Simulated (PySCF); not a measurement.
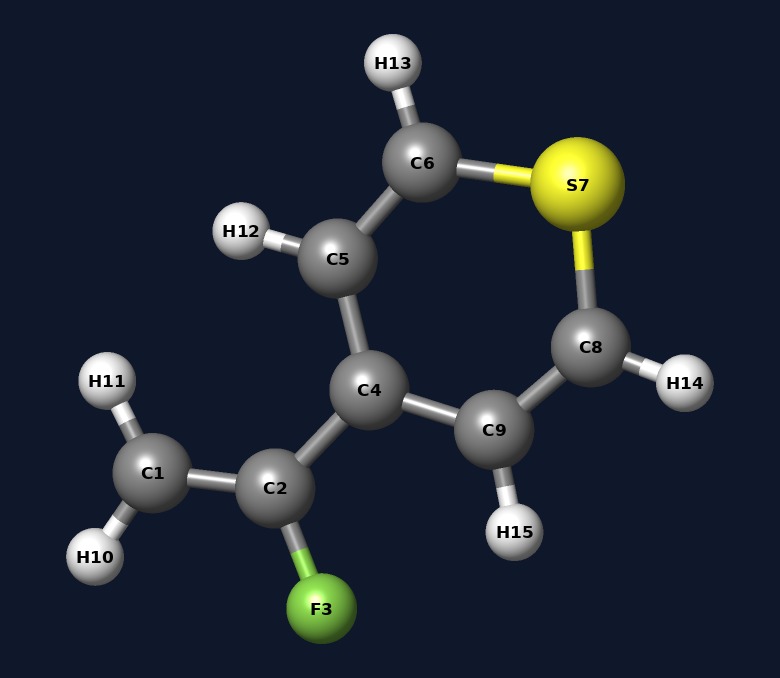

State: charge +1, singlet. The computed structure is the end point of a GFN2-xTB optimisation. No frequency run is at hand to confirm it as a minimum. Method: B3LYP/pcJ-1 indirect spin-spin coupling, non-relativistic, gas phase (PySCF 2.14.0). Isotopes: 13C, 19F, 1H, 33S.

Give the spin–spin coupling constants of these pairs, with the number of bonds between them: C1/F3, F3/C4, F3/C5, F3/C9.

| pair | bonds apart | J (Hz) |
| --- | --- | --- |
| C1, F3 | 2 | 27.2 |
| F3, C4 | 2 | 20.8 |
| F3, C5 | 3 | 2.6 |
| F3, C9 | 3 | 14.0 |

Density functionals are unreliable for couplings to fluorine, so those rows may be far off.

The B3LYP/pcJ-1 indirect spin-spin coupling run behind this (15 atoms in its input) took 68 s on one thread of Arm Neoverse V1, with a peak memory of 1.3 GiB. The host was shared with other jobs, which can slow a run.
